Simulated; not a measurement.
# Ga2Se2 bilayer (AB) in a perpendicular field

What dipole does a perpendicular field induce in the Ga2Se2 bilayer (AB), and does the gap follow? A positive field points along +c.

Main program and level: unnamed code; plane-wave DFT, PBE-D3(BJ), built-in PAW.

## 1. The structure

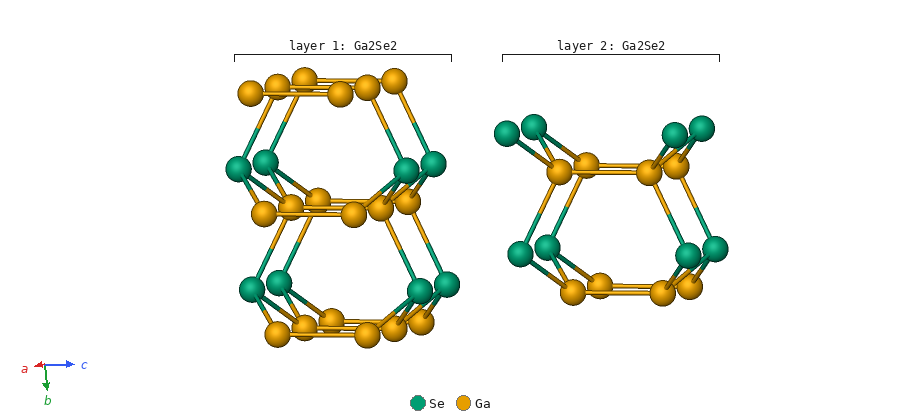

The starting structure, seen from the side, with the c axis across the page (selenium teal, gallium orange). 2×2×1 cells are drawn. Some periodic images of atoms are drawn too.

The cell holds 8 atoms: 4 Se and 4 Ga. Its edges and angles: a = 3.822 Å, b = 3.822 Å, c = 55.438 Å, α = 90.0°, β = 90.0°, γ = 120.0°. Regions: layer 1: Ga2Se2, 4 atoms (2 Se and 2 Ga); layer 2: Ga2Se2, 4 atoms (2 Se and 2 Ga). Vacuum lies along c.

## 2. Relaxation

The starting cell is a guess, so the in-plane lattice and the atoms are relaxed first, with the slab cut off from its images along the normal.

Input file input.yaml:

```yaml
crystal:
  lattice:
    - [3.822, 0.0, 0.0]
    - [-1.911, 3.3099490933, 0.0]
    - [0.0, 0.0, 55.4382099543]
  atoms:
    - { symbol: Se, position: [0.3333333333, 0.6666666667, 0.3896229697] }
    - { symbol: Ga, position: [0.0, 0.0, 0.4088254745] }
    - { symbol: Ga, position: [0.0, 0.0, 0.4528384396] }
    - { symbol: Se, position: [0.3333333333, 0.6666666667, 0.4720409443] }
    - { symbol: Se, position: [0.6666666667, 0.3333333333, 0.5279590557] }
    - { symbol: Ga, position: [0.3333333333, 0.6666666667, 0.5471615604] }
    - { symbol: Ga, position: [0.3333333333, 0.6666666667, 0.5911745255] }
    - { symbol: Se, position: [0.6666666667, 0.3333333333, 0.6103770303] }
  periodic: [true, true, false]
kpoints:
  mp_grid: { grid: [12, 12, 1] }
hamiltonian:
  xc: pbe
  dispersion: d3bj
scf:
  occupations: { method: fermi_dirac, width: 0.05 }
  convergence: { dr2_threshold: 1.0e-09 }
relax:
  f_tol: 0.004
  max_steps: 90
  cell: {}
output:
  write_potential: true
  write_density: true
  volumetric_format: npy
```

Started as:

```sh
$ dft run input.yaml --threads 4 --pin off --max-ram 8192MiB --backend cpu --events-out ev --progress --plain --runs-dir out
```

Numbers of over 12 decimals in the logs are rounded to 6 here.

Output:

```text
Warning: relax.cell: scf.convergence.dr2_threshold = 1e-9 eV is looser than the 1.61767150102e-10 eV advised for a relaxation that steers and ends on the stress (1e-10 eV for each atom of the cell: 8, times the square of relax.cell.stress_2d_tol = 0.05 N/m over 22.2 Å (the atoms' height at the walk's start and 5 Å past either face), 2.248e-2 GPa, over a crystal's default 0.05). What an SCF threshold leaves in a stress goes as its square root, and in the free energy as the threshold itself, and one threshold admits the most on a small cell: [figures from the program's tests cut] Set scf.convergence.dr2_threshold to 1.61767150102e-10 eV or tighter. [rest of the remark cut]
Engine: dft, x86_64-unknown-linux-gnu
Pseudopotentials: kind: paw
Pseudopotential: Se, paw, valence charge 16, recommended cutoff 420 eV (normal), Se.paw
Pseudopotential: Ga, paw, valence charge 13, recommended cutoff 420 eV (normal), Ga.paw
Functional definition: PBE
  parameter kappa = 0.804
  parameter beta = 0.066725
  exchange = pbe_x(kappa = kappa, mu = beta*pi^2/3)
  correlation = pbe_c(beta = beta)
Crystal: 8 atoms, lattice volume = 701.328 Å³
Basis set: ecut = 420 eV, 13685 PW (Γ), exchange–correlation on 54×54×750 points (8 copies of the dense FFT grid, shifted against one another)
Bands: 70, of which v1, the nominal top of the filled ones, is band 58 counted from 1 (57 counted from 0)
Symmetry: 6 space group operations
Space group: P3m1 (ITA 156), of the structure as read, at distance tolerance 8.9e-5 Å
k-points: 19 of 144 (time reversal used)
Non-local potential: Se, projectors of the file, l = 0: 2, l = 1: 2, l = 2: 3, l = 3: 1
Non-local potential: Ga, projectors of the file, l = 0: 2, l = 1: 2, l = 2: 3, l = 3: 1
PAW form: soft (Blöchl's): semilocal exchange-correlation on the pseudo side does not see the compensation charge
PAW one-centre angular grid: Se, 590 points (default); XC on 64 Gauss nodes
PAW one-centre angular grid: Ga, 590 points (default); XC on 64 Gauss nodes
Initial density: superposition of atomic densities (neutral atoms: chi_scale 0, normalization atom), corrected by the library's trained network
Initial wavefunctions: pseudopotential atomic-orbital guess
Functional: x = pbe(κ = 0.804, μ = 0.219515), c = pbe(β = 0.066725)
SCF iter   1: F=—  HF=-37014.967958 eV  |F-HF|=—  |Δ(HF+E_count)|=         —  Δρ=9.17e-4  dr2=6.83e-3  ethr=1.77e-3  ⟨swp⟩=9.8  Hψ=6460  notcnv=0  defer=28
preconditioner: auto → Resta (q_TF=auto, 2.021 Å⁻¹)  ε∞=1.7  [insulator: Δε(μ)=0.925 eV  Ē_g=14.600 eV  σ=0.050 eV  W_gap=1.00  n_scr=112 (ndim 8)  ℏωp=12.2 eV  f_vac=0.717  D(μ)=0.00/eV (n_scr^D=0)  ε∞_Penn≈1.7  vacuum switching on, ρ_ref=1.5e-2 e/Å³]
SCF iter   2: F=—  HF=-37014.967556 eV  |F-HF|=—  |Δ(HF+E_count)|=   4.02e-4  Δρ=4.30e-4  dr2=4.92e-3  ethr=5.89e-6  ⟨swp⟩=3.3  Hψ=3108  notcnv=0  defer=93
SCF iter   3: F=—  HF=-37014.967609 eV  |F-HF|=—  |Δ(HF+E_count)|=   5.34e-5  Δρ=3.11e-4  dr2=3.72e-3  ethr=4.25e-6  ⟨swp⟩=2.2  Hψ=1533  notcnv=0  defer=93
SCF iter   4: F=—  HF=-37014.967496 eV  |F-HF|=—  |Δ(HF+E_count)|=   1.13e-4  Δρ=1.37e-4  dr2=3.02e-4  ethr=3.21e-6  ⟨swp⟩=2.3  Hψ=1404  notcnv=0  defer=93
SCF iter   5: F=—  HF=-37014.967544 eV  |F-HF|=—  |Δ(HF+E_count)|=   4.82e-5  Δρ=6.26e-5  dr2=4.67e-5  ethr=2.61e-7  ⟨swp⟩=2.9  Hψ=1672  notcnv=0  defer=93
SCF iter   6: F=—  HF=-37014.967490 eV  |F-HF|=—  |Δ(HF+E_count)|=   5.48e-5  Δρ=3.77e-5  dr2=1.82e-5  ethr=4.03e-8  ⟨swp⟩=2.7  Hψ=2012  notcnv=0  defer=93
SCF iter   7: F=—  HF=-37014.967496 eV  |F-HF|=—  |Δ(HF+E_count)|=   6.74e-6  Δρ=1.70e-5  dr2=2.05e-6  ethr=1.57e-8  ⟨swp⟩=2.6  Hψ=1998  notcnv=0  defer=93
SCF iter   8: F=—  HF=-37014.967476 eV  |F-HF|=—  |Δ(HF+E_count)|=   1.99e-5  Δρ=6.50e-6  dr2=3.63e-7  ethr=1.76e-9  ⟨swp⟩=3.0  Hψ=2719  notcnv=0  defer=104
SCF iter   9: F=—  HF=-37014.967477 eV  |F-HF|=—  |Δ(HF+E_count)|=   4.77e-7  Δρ=2.45e-6  dr2=4.63e-8  ethr=3.13e-10  ⟨swp⟩=2.3  Hψ=1595  notcnv=0  defer=104
SCF iter  10: F=—  HF=-37014.967477 eV  |F-HF|=—  |Δ(HF+E_count)|=   9.36e-8  Δρ=7.40e-7  dr2=1.23e-8  ethr=3.99e-11  ⟨swp⟩=2.9  Hψ=2162  notcnv=0  defer=104
SCF iter  11: F=—  HF=-37014.967477 eV  |F-HF|=—  |Δ(HF+E_count)|=   4.98e-9  Δρ=3.56e-7  dr2=1.31e-9  ethr=1.06e-11  ⟨swp⟩=2.9  Hψ=1723  notcnv=0  defer=104
SCF iter  12: F=—  HF=-37014.967477 eV  |F-HF|=—  |Δ(HF+E_count)|=   7.00e-9  Δρ=1.64e-7  dr2=1.57e-9  ethr=1.00e-12  ⟨swp⟩=9.8  Hψ=8889  notcnv=0
SCF iter  13: F=-37014.967477 eV  HF=-37014.967477 eV  |F-HF|=1.58e-9  |Δ(HF+E_count)|=  5.09e-11  Δρ=9.44e-8  dr2=1.54e-10  ethr=1.00e-12  ⟨swp⟩=6.7  Hψ=7801  notcnv=0
SCF 1 converged in 13 iterations: F = -37014.967477 eV  dr2 = 1.54e-10
  greatest PAW one-centre occupation: 1.000 electrons in one spin orbital (limit 2), on the Se atom at site 3 (counted from 0), in its partial waves of l = 2
relax step   1: F+E_penalty+E_count = -37014.96747699 eV  Δ(F+E_penalty+E_count) = +0.000e0 eV  max|allowed force component| = 6.773e-1 eV/Å  Δτ_max = 0.0000 Å  P = +1.128 N/m  Ω = 701.328 Å³  fix = [c, alpha, beta]  reactions: c +0.000 N/m  (13 SCF iters, accepted)
Crystal: 8 atoms, lattice volume = 677.001 Å³
Basis set: ecut = 420 eV, 13313 PW (Γ), exchange–correlation on 54×54×750 points (8 copies of the dense FFT grid, shifted against one another)
Initial density: handed on by an earlier stage of this run
Initial wavefunctions: those handed on with the density
iter 1 solved again at ethr=1.16e-4 eV; its pass at ethr=3.10e-3 eV (dr2=1.34e-1 eV) is discarded
SCF iter   1: F=—  HF=-37015.100548 eV  |F-HF|=—  |Δ(HF+E_count)|=         —  Δρ=3.86e-3  dr2=1.36e-1  ethr=1.16e-4  ⟨swp⟩=3.7  Hψ=7110  notcnv=0
preconditioner: auto → Resta (q_TF=auto, 2.033 Å⁻¹)  ε∞=1.7  [insulator: Δε(μ)=1.489 eV  Ē_g=14.467 eV  σ=0.050 eV  W_gap=1.00  n_scr=100 (ndim 8)  ℏωp=12.4 eV  f_vac=0.709  D(μ)=0.00/eV (n_scr^D=0)  ε∞_Penn≈1.7  vacuum switching on, ρ_ref=1.5e-2 e/Å³]
SCF iter   2: F=—  HF=-37015.073777 eV  |F-HF|=—  |Δ(HF+E_count)|=   2.68e-2  Δρ=1.84e-3  dr2=4.31e-2  ethr=1.16e-4  ⟨swp⟩=4.2  Hψ=2317  notcnv=0
SCF iter   3: F=—  HF=-37015.071222 eV  |F-HF|=—  |Δ(HF+E_count)|=   2.55e-3  Δρ=1.18e-3  dr2=3.83e-2  ethr=3.72e-5  ⟨swp⟩=4.1  Hψ=2442  notcnv=0  defer=41
SCF iter   4: F=—  HF=-37015.068552 eV  |F-HF|=—  |Δ(HF+E_count)|=   2.67e-3  Δρ=5.24e-4  dr2=1.37e-2  ethr=3.30e-5  ⟨swp⟩=3.1  Hψ=1718  notcnv=0  defer=72
SCF iter   5: F=—  HF=-37015.067289 eV  |F-HF|=—  |Δ(HF+E_count)|=   1.26e-3  Δρ=2.60e-4  dr2=4.22e-4  ethr=1.18e-5  ⟨swp⟩=2.8  Hψ=1826  notcnv=0  defer=74
[...]
SCF iter  12: F=—  HF=-37015.113343 eV  |F-HF|=—  |Δ(HF+E_count)|=   2.97e-9  Δρ=3.46e-7  dr2=6.28e-9  ethr=1.22e-11  ⟨swp⟩=2.2  Hψ=1472  notcnv=0  defer=84
SCF iter  13: F=-37015.113343 eV  HF=-37015.113343 eV  |F-HF|=3.49e-10  |Δ(HF+E_count)|=  2.33e-10  Δρ=1.51e-7  dr2=4.56e-10  ethr=1.00e-12  ⟨swp⟩=8.1  Hψ=9041  notcnv=0
SCF 3 converged in 13 iterations: F = -37015.113343 eV  dr2 = 4.56e-10
relax step   3: F+E_penalty+E_count = -37015.11334312 eV  Δ(F+E_penalty+E_count) = -4.606e-2 eV  max|allowed force component| = 5.991e-2 eV/Å  Δτ_max = 0.1923 Å  P = -0.330 N/m  Ω = 684.354 Å³  energy of the carried Pulay correction = +8.779e-4 eV  fix = [c, alpha, beta]  reactions: c -0.000 N/m  (13 SCF iters, accepted)
[...]
relax step   4: F+E_penalty+E_count = -37015.11455683 eV  Δ(F+E_penalty+E_count) = -1.214e-3 eV  max|allowed force component| = 1.646e-2 eV/Å  Δτ_max = 0.0326 Å  P = -0.145 N/m  Ω = 683.974 Å³  energy of the carried Pulay correction = +8.978e-4 eV  fix = [c, alpha, beta]  reactions: c -0.000 N/m  (10 SCF iters, accepted)
[...]
relax step   5: F+E_penalty+E_count = -37015.11463288 eV  Δ(F+E_penalty+E_count) = -7.605e-5 eV  max|allowed force component| = 3.056e-2 eV/Å  Δτ_max = 0.0078 Å  P = +0.014 N/m  Ω = 682.583 Å³  energy of the carried Pulay correction = +9.708e-4 eV  fix = [c, alpha, beta]  reactions: c +0.000 N/m  (9 SCF iters, accepted)
[...]
relax step   6: F+E_penalty+E_count = -37015.11480500 eV  Δ(F+E_penalty+E_count) = -1.721e-4 eV  max|allowed force component| = 8.063e-4 eV/Å  Δτ_max = 0.0060 Å  P = +0.001 N/m  Ω = 682.720 Å³  energy of the carried Pulay correction = +9.636e-4 eV  fix = [c, alpha, beta]  reactions: c +0.000 N/m  (9 SCF iters, accepted)
Initial wavefunctions: pseudopotential atomic-orbital guess (no wavefunctions were taken with the density)
iter 1 solved again at ethr=3.49e-7 eV; its pass at ethr=3.10e-3 eV (dr2=4.05e-4 eV) is discarded
SCF iter   1: F=—  HF=-37015.113877 eV  |F-HF|=—  |Δ(HF+E_count)|=         —  Δρ=1.39e-5  dr2=4.07e-7  ethr=3.49e-7  ⟨swp⟩=5.1  Hψ=11201  notcnv=0
eigensolver tolerance schedule: the retry pair's looser diagonalisation over-reported the residual by 993.50 of it (diagonalisation noise at 0.13 of the residual, at the tolerance the schedule requests for it); recorded, not acted on — ethr = c·dr2/N_el stays at c = 1.0e-1
preconditioner: auto → Resta (q_TF=auto, 2.030 Å⁻¹)  ε∞=1.7  [insulator: Δε(μ)=1.503 eV  Ē_g=14.509 eV  σ=0.050 eV  W_gap=1.00  n_scr=100 (ndim 8)  ℏωp=12.4 eV  f_vac=0.708  D(μ)=0.00/eV (n_scr^D=0)  ε∞_Penn≈1.7  vacuum switching on, ρ_ref=1.5e-2 e/Å³]
SCF iter   2: F=—  HF=-37015.113841 eV  |F-HF|=—  |Δ(HF+E_count)|=   3.55e-5  Δρ=1.37e-5  dr2=5.60e-7  ethr=3.51e-10  ⟨swp⟩=4.1  Hψ=3687  notcnv=0
SCF iter   3: F=—  HF=-37015.113842 eV  |F-HF|=—  |Δ(HF+E_count)|=   1.09e-7  Δρ=2.56e-6  dr2=6.01e-8  ethr=3.51e-10  ⟨swp⟩=2.1  Hψ=2053  notcnv=0
SCF iter   4: F=—  HF=-37015.113842 eV  |F-HF|=—  |Δ(HF+E_count)|=   8.16e-9  Δρ=1.45e-6  dr2=1.85e-7  ethr=5.18e-11  ⟨swp⟩=3.0  Hψ=2529  notcnv=0
SCF iter   5: F=—  HF=-37015.113842 eV  |F-HF|=—  |Δ(HF+E_count)|=   2.01e-8  Δρ=4.15e-7  dr2=4.90e-9  ethr=5.18e-11  ⟨swp⟩=2.1  Hψ=1641  notcnv=0
SCF iter   6: F=-37015.113842 eV  HF=-37015.113842 eV  |F-HF|=9.75e-10  |Δ(HF+E_count)|=  7.79e-10  Δρ=2.28e-7  dr2=3.59e-10  ethr=1.00e-12  ⟨swp⟩=12.0  Hψ=10326  notcnv=0
SCF 7 converged in 6 iterations: F = -37015.113842 eV  dr2 = 3.59e-10
relax step   7: F+E_penalty+E_count = -37015.11384154 eV  Δ(F+E_penalty+E_count) = +9.635e-4 eV  max|allowed force component| = 7.516e-4 eV/Å  Δτ_max = 0.0000 Å  P = +0.002 N/m  Ω = 682.720 Å³  fix = [c, alpha, beta]  reactions: c +0.000 N/m  stress off target by 1.74e-3 N/m on what of the cell is left free  SCF on the basis re-selected at this cell (its energy is not comparable with the rows above)  (6 SCF iters)
basis re-selected at this cell: Δ(F+E_penalty+E_count) = +9.635e-4 eV, ΔP = +0.001 N/m vs the last step (what re-selecting the basis moved, of the pressure what is left beyond the Pulay correction that the steps carried, after the strain that the cell walked since its last selection, with what the two solves' SCF thresholds leave and, on support functions, any second-order correction that the steps lacked; it is no m [...]
WARN: The output density's exchange-correlation potential varies sharply where the density is thin. Do not read a vacuum level from v_tot or v_xc, or from such a field of the output density. On a cell that repeats whose density bears no net charge and no dipole along the vacuum's axis use v_es (v_loc + v_h of the components); under efield.dipole_correction with no amplitude use v_es + v_field, which holds any externa [...]
SCF converged after 6 iterations
Free energy (F): -37015.113842 eV
Harris-Foulkes:  -37015.113842 eV  (|F-HF|=9.75e-10)
Internal energy: -37015.113842 eV  (E = F + TS)
E sigma→0 (E₀):  -37015.113842 eV
Entropy (-TS):   -0.000000 eV (-0.000 meV/atom)
Fermi energy:    -4.641128 eV
--- Per-component energies (eV) ---
  E_band       = -3296.467066
  E_kinetic    = 935.178908
  E_local      = -880889.529245  (includes V_loc(G=0)·N_el)
  E_nonlocal   = -684.550440
  E_hartree    = 439366.728675
  E_xc         = -692.408529
  E_vxc        = -623.366723  (∫ρ·V_xc dr)
  E_paw        = -15599.673283  (= ΣΔE_a)
  E_vpaw       = -767.655358  (= ΣTr[D̂ρ^β])
  E_aug_tail   = -0.002786  (compensation charges beyond the density's cutoff)
  E_ewald      = 420551.186056
  E_disp       = -2.043198  (pairwise vdW)
  E_smearing   = -0.000000  (= −TS)
  E_closure    = -0.000000  (closes the sum)
  Σ components = -37015.113842   (vs F -37015.113842, Δ=0.00e0)
--- Forces (eV/Å), atoms counted from 1 ---
  atom   1  Se     0.00000000     0.00000000     0.00075183
  atom   2  Ga     0.00000000    -0.00000000     0.00018447
  atom   3  Ga     0.00000000    -0.00000000     0.00055545
  atom   4  Se     0.00000000     0.00000000    -0.00011301
  atom   5  Se     0.00000000     0.00000000     0.00009914
  atom   6  Ga     0.00000000    -0.00000000    -0.00055659
  atom   7  Ga     0.00000000    -0.00000000    -0.00019242
  atom   8  Se     0.00000000     0.00000000    -0.00072693
  max |Σ_I F_I| component: 1.94e-6 eV/Å
--- 2D stress c σ (N/m, compression-positive) ---
        0.001736      -0.000000      -0.000000
        0.000000       0.001736      -0.000000
       -0.000000      -0.000000       0.000000
  P = ½ c Tr σ = 0.0017 N/m
--- Band table (eV; the first three rows and the last of 19) ---
  k-point 0: bands = [... 54 lower, -6.2695, -6.2208, -6.2208, -5.4992, -3.9463, -3.3956, -2.8311, -2.7996, ... 8 higher]
  k-point 1: bands = [... 54 lower, -6.3769, -6.3199, -6.0821, -5.4487, -3.4264, -3.0345, -2.4026, -2.3630, ... 8 higher]
  k-point 2: bands = [... 54 lower, -6.6440, -6.5713, -6.0277, -5.5381, -2.8019, -2.6630, -2.4587, -2.3275, ... 8 higher]
  k-point 18: bands = [... 54 lower, -7.4647, -7.3660, -7.2496, -7.1090, -3.3097, -3.2152, -2.4885, -2.4530, ... 8 higher]
  the weakly bound empty levels are not read free of the cell's end (no_gap_told)
--- Relaxed structure (6 steps of the walk, 6 accepted, 1 SCFs on fresh bases) ---
  F+E_penalty+E_count = -37015.11384154 eV   max|allowed force component| = 7.516e-4 eV/Å   (the final SCF, on the basis selected at the relaxed cell)
  cell:  # Å, volume = 682.7198 Å³
    - [3.770955, 0, 0]
    - [-1.885477, 3.265743, 0]
    - [0, 0, 55.4382099543]
  atoms:
    - { symbol: Se, position: [0.333333, 0.666667, 0.384936] }
    - { symbol: Ga, position: [-1.8503717076008884e-17, -2.3129646347434483e-17, 0.406234] }
    - { symbol: Ga, position: [-1.8503717076008884e-17, -2.3129646347434483e-17, 0.450335] }
    - { symbol: Se, position: [0.333333, 0.666667, 0.471568] }
    - { symbol: Se, position: [0.666667, 0.333333, 0.528417] }
    - { symbol: Ga, position: [0.333333, 0.666667, 0.549671] }
    - { symbol: Ga, position: [0.333333, 0.666667, 0.593771] }
    - { symbol: Se, position: [0.666667, 0.333333, 0.615068] }
```

The job ended after 6.2 min (4 threads of Intel Xeon at 2.50GHz (Skylake/Cascade Lake), shared host; peak memory 1.8 GiB).

Relaxation path:

| step | energy less that of the first step (eV) | largest force component (eV/Å) | volume (Å³) |
| --- | --- | --- | --- |
| 1 | 0.0000 | 0.6773 | 701.33 |
| 2 | -0.0998 | 0.4315 | 677.00 |
| 3 | -0.1459 | 0.0599 | 684.35 |
| 4 | -0.1471 | 0.0165 | 683.97 |
| 5 | -0.1472 | 0.0306 | 682.58 |
| 6 | -0.1473 | 0.0008 | 682.72 |
| 7* | -0.1464 | 0.0008 | 682.72 |

Relaxation steps marked * repeat the geometry before them on a plane-wave basis chosen anew for their cell, so energy and pressure can jump there.

Forces are held to the 6 operations that the run works with; a distortion that breaks them can't arise in this run.

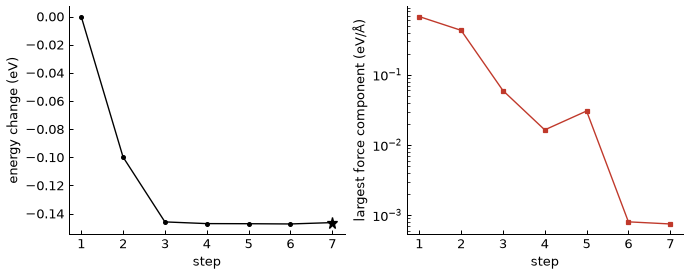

Energy and largest force along the relaxation. Stars mark steps on a basis chosen anew.

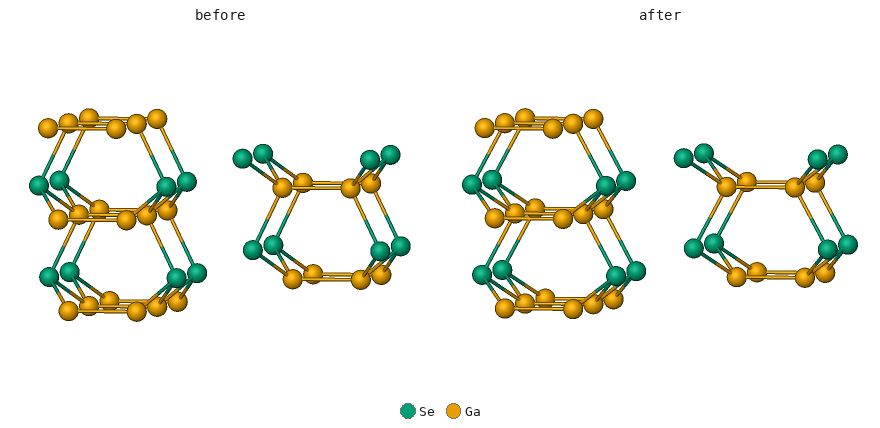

Before and after, at one scale.

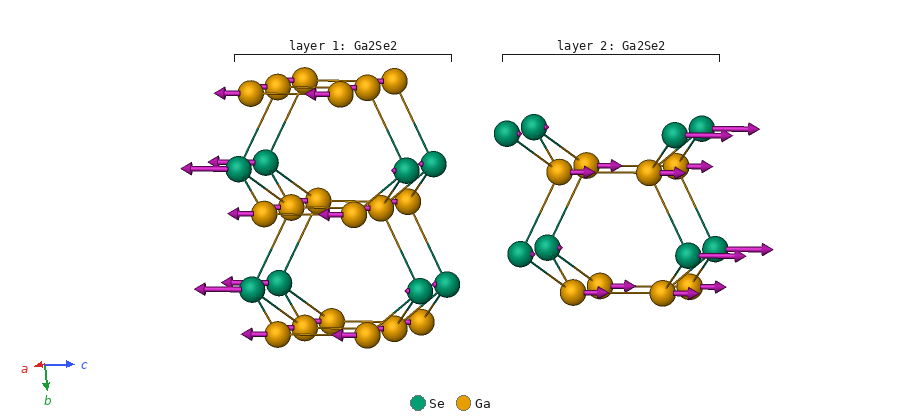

Displacements in the relaxation, exaggerated, measured against the changing cell; the longest in the cell stands for 0.26 Å. 2×2×1 cells are drawn. Some periodic images of atoms are drawn too.

| cell as run | before | after | change |
| --- | --- | --- | --- |
| a (Å) | 3.822 | 3.771 | -1.3 % |
| b (Å) | 3.822 | 3.771 | -1.3 % |

The atoms that moved most (Å, along periodic axes as changes of fractional coordinates times the final cell, across vacuum about the mean position):

| atom | dx | dy | dz | length |
| --- | --- | --- | --- | --- |
| Se8 | 0.000 | 0.000 | 0.260 | 0.260 |
| Se1 | 0.000 | 0.000 | -0.260 | 0.260 |
| Ga7 | 0.000 | 0.000 | 0.144 | 0.144 |
| Ga2 | 0.000 | 0.000 | -0.144 | 0.144 |
| Ga6 | 0.000 | 0.000 | 0.139 | 0.139 |
| Ga3 | 0.000 | 0.000 | -0.139 | 0.139 |
| Se4 | 0.000 | 0.000 | -0.026 | 0.026 |
| Se5 | 0.000 | 0.000 | 0.025 | 0.025 |

The lattice constant a goes from 3.822 to 3.771 Å.

(Part 1 of 3 ends here.)

[Logs are printed without paths, hosts, clocks, repeated set-up lines and the standing remarks that a program may print on its own settings, such as how far it seeks lower states.]

[Hosts, paths, dates, database ids (printed as entryN), source tags and the programs' standing remarks are cut or masked in the printed files.]

[Maps of the electrostatic potential energy from the program leave out the sawtooth potential of an applied field or a dipole correction, so their vacuum need not be flat; planar profiles and work functions include it.]
